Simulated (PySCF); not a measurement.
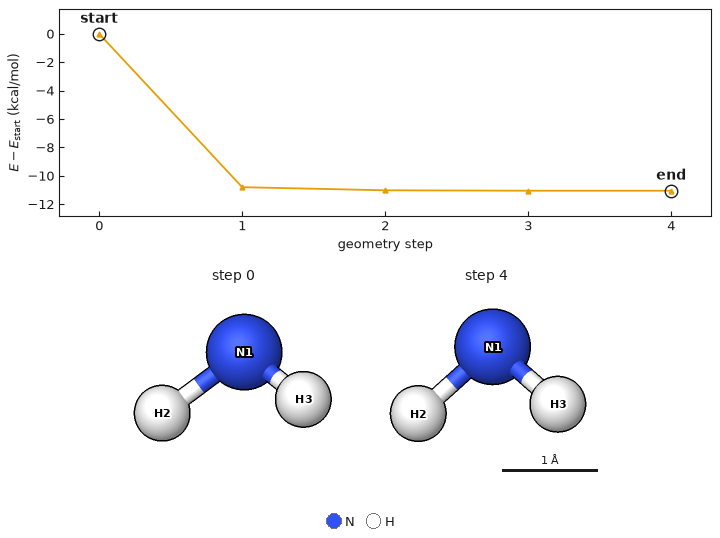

First and last geometry of a relaxation of NH$_{2}$ (charge −1), with the history of the run. The picture is a ball-and-stick view, seen at a tilt.

The start comes from GFN2-xTB. Its atoms were then displaced at random by about 0.03 Å.

All numbers below come from PySCF 2.14.0, density-fitted response routines, PBE0-D3(BJ)/def2-SVP geometry optimisation, gas phase. 

Q: Read the history and describe the run.

A: It converged. Over 4 geometry steps the energy falls by 11.0 kcal/mol. The atom that moves furthest after the best rigid fit is N1 (0.084 Å). Largest moves by element: N 0.084 Å, H 0.061 Å. Some distances before and after: N1–H3 0.915 → 1.051 Å, N1–H2 1.078 → 1.052 Å. Bond angles that change, for instance: H2–N1–H3 104.5° → 96.1°. Cost: 0.58 s on 1 thread of Intel(R) Xeon(R) 6975P-C (shared host).

```
step  E − E(0), kcal/mol
   0                0.00
   1              -10.80
   2              -11.02
   3              -11.05
   4              -11.05
```

Limits of the set-up: the basis has no diffuse functions, which an anion needs.
